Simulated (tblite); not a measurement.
## Run report: C$_{7}$H$_{13}$Br$_{3}$, geometry relaxation (part 1 of 2)

System: C$_{7}$H$_{13}$Br$_{3}$.
Method: GFN2-xTB geometry optimisation, gas phase (tblite 0.8.0).

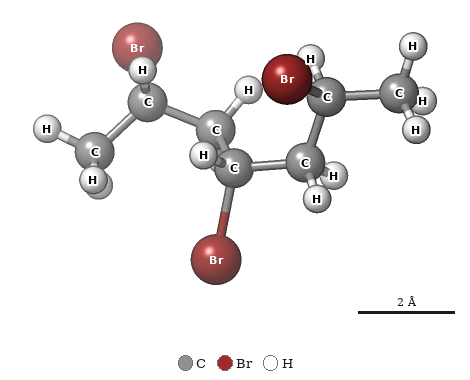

Fig. 1: The structure as given in the input (ball-and-stick view, seen at a tilt).

The input:
```
{"job": {"xc": "GFN2-xTB", "basis": "xTB", "kind": "relax"}, "charge": 0, "multiplicity": 1}
C     -3.322200     0.302800     0.143400
C     -2.189900     0.235200    -0.860200
Br    -2.882300    -0.534000    -2.521900
C     -0.988000    -0.617700    -0.423400
C     -0.228300    -0.050600     0.797000
Br    -0.935800    -0.881500     2.439900
C      1.285100    -0.334000     0.760300
C      2.069700     0.423800    -0.314000
C      3.513800    -0.057200    -0.397500
Br     2.076100     2.337800     0.086400
H     -4.192900     0.835900    -0.281800
H     -3.678600    -0.694900     0.440800
H     -3.040000     0.851100     1.055800
H     -1.851100     1.237800    -1.126800
H     -0.310000    -0.684400    -1.269700
H     -1.312600    -1.656200    -0.212200
H     -0.423000     1.022000     0.924200
H      1.720700    -0.107900     1.744500
H      1.431900    -1.413100     0.625100
H      1.601200     0.332500    -1.295900
H      4.061800     0.506300    -1.158700
H      3.551500    -1.113600    -0.660000
H      4.038200     0.087000     0.567700
```

The first line tells a small driver script what to run in tblite; the rest is the geometry in Å.

Launched with:
```bash
OMP_NUM_THREADS=1 python <driver script> task.json out
```

What the program printed:
```
step      E/eV     max force
  0    -922.07558    0.758
  1    -922.10779    0.381
  2    -922.11913    0.146
  3    -922.12321    0.124
  4    -922.12685    0.147
  5    -922.12965    0.159
  6    -922.13219    0.102
  7    -922.13402    0.095
  8    -922.13578    0.103
  9    -922.13774    0.137
 10    -922.13969    0.108
 11    -922.14125    0.085
 12    -922.14262    0.081
 13    -922.14411    0.112
 14    -922.14560    0.119
 15    -922.14668    0.070
 16    -922.14733    0.060
 17    -922.14781    0.051
 18    -922.14827    0.058
 19    -922.14865    0.046
 20    -922.14891    0.033
 21    -922.14891    0.033
 22    -922.14902    0.029
 23    -922.14933    0.020
 24    -922.14939    0.022
 25    -922.14961    0.023
 26    -922.14971    0.023
 27    -922.14982    0.023
 28    -922.14992    0.022
 29    -922.15002    0.021
 30    -922.15011    0.027
 31    -922.15019    0.025
 32    -922.15027    0.018
 33    -922.15035    0.021
 34    -922.15045    0.027
 35    -922.15057    0.029
 36    -922.15069    0.023
 37    -922.15080    0.023
 38    -922.15092    0.027
 39    -922.15104    0.035
 40    -922.15117    0.030
 41    -922.15128    0.023
 42    -922.15137    0.020
 43    -922.15144    0.022
 44    -922.15149    0.017
 45    -922.15152    0.010
 46    -922.15154    0.010
 47    -922.15156    0.018
 48    -922.15160    0.023
 49    -922.15164    0.018
 50    -922.15168    0.013
 51    -922.15171    0.013
 52    -922.15174    0.016
 53    -922.15178    0.016
 54    -922.15181    0.016
 55    -922.15184    0.015
 56    -922.15187    0.012
 57    -922.15189    0.013
 58    -922.15191    0.013
 59    -922.15194    0.016
 60    -922.15196    0.011
 61    -922.15199    0.015
 62    -922.15202    0.014
 63    -922.15205    0.016
 64    -922.15209    0.017
 65    -922.15213    0.016
 66    -922.15216    0.014
 67    -922.15219    0.012
 68    -922.15222    0.012
 69    -922.15225    0.017
 70    -922.15230    0.025
 71    -922.15236    0.022
 72    -922.15243    0.016
 73    -922.15248    0.016
 74    -922.15252    0.019
 75    -922.15257    0.022
 76    -922.15261    0.017
 77    -922.15265    0.017
 78    -922.15269    0.013
 79    -922.15273    0.018
 80    -922.15278    0.016
 81    -922.15282    0.017
 82    -922.15285    0.014
 83    -922.15289    0.014
 84    -922.15292    0.016
 85    -922.15296    0.016
 86    -922.15299    0.010
 87    -922.15301    0.010
 88    -922.15303    0.010
 89    -922.15304    0.012
 90    -922.15305    0.009
 91    -922.15306    0.007
 92    -922.15307    0.007
 93    -922.15309    0.009
 94    -922.15310    0.010
 95    -922.15311    0.010
 96    -922.15312    0.009
 97    -922.15313    0.008
 98    -922.15315    0.011
 99    -922.15316    0.011
100    -922.15318    0.011
101    -922.15319    0.008
102    -922.15320    0.008
103    -922.15322    0.008
104    -922.15322    0.007
105    -922.15323    0.006
106    -922.15324    0.005
107    -922.15325    0.005
108    -922.15325    0.005
109    -922.15325    0.004
```

Trajectory as extended XYZ (Å, eV, eV/Å), 12 frames, from step=0 to step=109:
```
23
Properties=species:S:1:pos:R:3:forces:R:3 step=0 energy=-922.07558
C    -3.3222    0.3028    0.1434   -0.6430   0.1830   0.3570
C    -2.1899    0.2352   -0.8602    0.2060  -0.1540   0.5070
Br   -2.8823   -0.5340   -2.5219   -0.0500  -0.1080  -0.2660
C    -0.9880   -0.6177   -0.4234   -0.1620  -0.1410   0.3390
C    -0.2283   -0.0506    0.7970    0.0880  -0.0430  -0.3630
Br   -0.9358   -0.8815    2.4399   -0.0290   0.0270   0.0890
C     1.2851   -0.3340    0.7603   -0.1240  -0.0950   0.1770
C     2.0697    0.4238   -0.3140    0.1100  -0.4970   0.0990
C     3.5138   -0.0572   -0.3975    0.2980   0.2060   0.3420
Br    2.0761    2.3378    0.0864   -0.1190   0.2560   0.0560
H    -4.1929    0.8359   -0.2818    0.4400  -0.2050   0.0970
H    -3.6786   -0.6949    0.4408    0.2690   0.2660  -0.1350
H    -3.0400    0.8511    1.0558    0.0640  -0.2410  -0.3510
H    -1.8511    1.2378   -1.1268    0.0090   0.0690  -0.0110
H    -0.3100   -0.6844   -1.2697    0.2050   0.0420  -0.1380
H    -1.3126   -1.6562   -0.2122    0.0370   0.4680  -0.0440
H    -0.4230    1.0220    0.9242    0.0980  -0.1300  -0.0970
H     1.7207   -0.1079    1.7445   -0.1190   0.1410  -0.1620
H     1.4319   -1.4131    0.6251   -0.0300   0.0830  -0.1920
H     1.6012    0.3325   -1.2959   -0.0630   0.0260   0.0130
H     4.0618    0.5063   -1.1587   -0.1160  -0.0930   0.1200
H     3.5515   -1.1136   -0.6600   -0.0440   0.0400   0.0300
H     4.0382    0.0870    0.5677   -0.3250  -0.1010  -0.4690
23
Properties=species:S:1:pos:R:3:forces:R:3 step=9 energy=-922.13774
C    -3.3195    0.2995    0.1567    0.0490  -0.0130  -0.0230
C    -2.1805    0.2343   -0.8426    0.0230   0.0630   0.1190
Br   -2.8647   -0.5403   -2.5331    0.0000   0.0050  -0.0440
C    -0.9836   -0.6135   -0.4197    0.0170   0.0300  -0.0210
C    -0.2211   -0.0569    0.7827    0.0110   0.0350  -0.0390
Br   -0.9397   -0.8514    2.4508   -0.0190   0.0610   0.0030
C     1.2783   -0.3519    0.7570   -0.0190   0.0060  -0.0080
C     2.0629    0.4067   -0.3089   -0.0210  -0.1140  -0.0190
C     3.5079   -0.0576   -0.3890   -0.0480   0.0070  -0.0250
Br    2.0265    2.3449    0.0952   -0.0340   0.0080   0.0040
H    -4.1599    0.8320   -0.2833   -0.0370  -0.0020   0.0410
H    -3.6496   -0.6982    0.4408    0.0160   0.0010  -0.0070
H    -3.0141    0.8342    1.0547    0.0280  -0.0240  -0.0190
H    -1.8556    1.2443   -1.1109    0.0120  -0.0300  -0.0170
H    -0.2981   -0.6674   -1.2711   -0.0080  -0.0510   0.0200
H    -1.3226   -1.6300   -0.2054    0.0260  -0.0190  -0.0390
H    -0.3859    1.0181    0.8902   -0.0060   0.0170  -0.0030
H     1.6934   -0.0905    1.7344    0.0400  -0.0890   0.0030
H     1.4284   -1.4243    0.5924    0.0010   0.0350   0.0390
H     1.5873    0.3265   -1.2888    0.0090  -0.0010  -0.0050
H     4.0444    0.5058   -1.1499    0.0130   0.0030   0.0200
H     3.5470   -1.1148   -0.6543   -0.0370   0.0620   0.0100
H     4.0139    0.0774    0.5649   -0.0170   0.0110   0.0090
23
Properties=species:S:1:pos:R:3:forces:R:3 step=19 energy=-922.14865
C    -3.2989    0.2924    0.1621    0.0140  -0.0090  -0.0080
C    -2.1685    0.2413   -0.8448    0.0260   0.0100   0.0360
Br   -2.8465   -0.5205   -2.5461   -0.0230   0.0120  -0.0190
C    -0.9756   -0.6117   -0.4243    0.0090   0.0040   0.0150
C    -0.2182   -0.0473    0.7771    0.0010   0.0060   0.0080
Br   -0.9616   -0.7805    2.4609   -0.0050   0.0070  -0.0080
C     1.2735   -0.3691    0.7564   -0.0170   0.0070  -0.0120
C     2.0457    0.3955   -0.3124   -0.0160  -0.0290   0.0000
C     3.4924   -0.0502   -0.3857   -0.0120   0.0030   0.0000
Br    1.9720    2.3360    0.0922    0.0150  -0.0050  -0.0150
H    -4.1527    0.8252   -0.2501   -0.0130   0.0100  -0.0190
H    -3.6181   -0.7105    0.4377   -0.0010  -0.0250   0.0040
H    -2.9814    0.8148    1.0618    0.0150   0.0020   0.0060
H    -1.8407    1.2508   -1.1088    0.0020  -0.0100   0.0010
H    -0.2875   -0.6766   -1.2730   -0.0190  -0.0040   0.0220
H    -1.3139   -1.6287   -0.2101   -0.0030  -0.0050   0.0010
H    -0.3649    1.0328    0.8602   -0.0010   0.0020  -0.0060
H     1.7073   -0.1301    1.7320   -0.0220  -0.0170  -0.0140
H     1.4090   -1.4422    0.5865   -0.0070   0.0250  -0.0120
H     1.5738    0.3097   -1.2934    0.0000  -0.0050   0.0040
H     4.0371    0.5184   -1.1361    0.0010   0.0120   0.0040
H     3.5299   -1.1048   -0.6555    0.0300   0.0130   0.0000
H     3.9830    0.0821    0.5761    0.0250  -0.0030   0.0110
23
Properties=species:S:1:pos:R:3:forces:R:3 step=29 energy=-922.15002
C    -3.2979    0.2900    0.1626   -0.0120   0.0010   0.0050
C    -2.1678    0.2409   -0.8433    0.0030   0.0060   0.0200
Br   -2.8528   -0.5088   -2.5477   -0.0020   0.0000  -0.0180
C    -0.9787   -0.6141   -0.4216    0.0110   0.0040   0.0080
C    -0.2215   -0.0440    0.7766    0.0080  -0.0070   0.0140
Br   -0.9653   -0.7729    2.4628    0.0030   0.0130  -0.0070
C     1.2690   -0.3699    0.7542    0.0040  -0.0030  -0.0040
C     2.0464    0.3905   -0.3128    0.0030   0.0040  -0.0010
C     3.4960   -0.0485   -0.3835    0.0010   0.0050   0.0030
Br    1.9777    2.3339    0.0816   -0.0070  -0.0050  -0.0030
H    -4.1508    0.8230   -0.2522   -0.0130   0.0040   0.0060
H    -3.6164   -0.7138    0.4375   -0.0010  -0.0050  -0.0030
H    -2.9800    0.8119    1.0629   -0.0010   0.0020   0.0000
H    -1.8367    1.2500   -1.1035    0.0010   0.0020  -0.0020
H    -0.2897   -0.6811   -1.2682   -0.0050  -0.0140  -0.0080
H    -1.3175   -1.6304   -0.2037   -0.0020   0.0100  -0.0030
H    -0.3660    1.0368    0.8569   -0.0020  -0.0110  -0.0100
H     1.7006   -0.1383    1.7319    0.0060  -0.0070  -0.0090
H     1.4006   -1.4416    0.5769   -0.0070  -0.0050   0.0080
H     1.5759    0.3019   -1.2941    0.0070  -0.0070  -0.0010
H     4.0355    0.5292   -1.1312    0.0060  -0.0020   0.0060
H     3.5471   -1.1014   -0.6574    0.0010   0.0100  -0.0030
H     3.9878    0.0838    0.5783   -0.0030   0.0050   0.0030
23
Properties=species:S:1:pos:R:3:forces:R:3 step=39 energy=-922.15104
C    -3.3035    0.2893    0.1646   -0.0070  -0.0030   0.0020
C    -2.1706    0.2448   -0.8400   -0.0020   0.0100   0.0340
Br   -2.8510   -0.4892   -2.5526   -0.0090  -0.0080  -0.0140
C    -0.9850   -0.6172   -0.4191    0.0020   0.0060   0.0010
C    -0.2192   -0.0433    0.7725    0.0050  -0.0120   0.0050
Br   -0.9642   -0.7525    2.4658    0.0070   0.0050   0.0000
C     1.2701   -0.3778    0.7487    0.0060   0.0000  -0.0100
C     2.0503    0.3824   -0.3173    0.0090   0.0030  -0.0040
C     3.5053   -0.0415   -0.3776   -0.0030  -0.0030   0.0020
Br    1.9668    2.3276    0.0665   -0.0130  -0.0030  -0.0040
H    -4.1594    0.8212   -0.2466    0.0120   0.0000  -0.0050
H    -3.6195   -0.7171    0.4345    0.0010   0.0070  -0.0010
H    -2.9882    0.8086    1.0679    0.0000  -0.0100  -0.0150
H    -1.8357    1.2546   -1.0931    0.0000  -0.0020   0.0070
H    -0.3014   -0.6977   -1.2689    0.0070   0.0080  -0.0030
H    -1.3309   -1.6297   -0.1942   -0.0040   0.0120   0.0070
H    -0.3602    1.0388    0.8432    0.0130  -0.0150  -0.0020
H     1.7073   -0.1534    1.7257   -0.0150   0.0130  -0.0050
H     1.3936   -1.4506    0.5712    0.0040   0.0000  -0.0150
H     1.5875    0.2843   -1.3016    0.0020   0.0000   0.0050
H     4.0461    0.5459   -1.1173   -0.0080  -0.0080   0.0090
H     3.5686   -1.0918   -0.6585    0.0070   0.0030   0.0080
H     3.9885    0.0912    0.5888   -0.0140  -0.0030  -0.0040
```

The GFN2-xTB geometry optimisation behind this (23 atoms in its input) took 1.1 s of wall time on one thread of Arm Neoverse V2. The host was shared, so the time is rough.
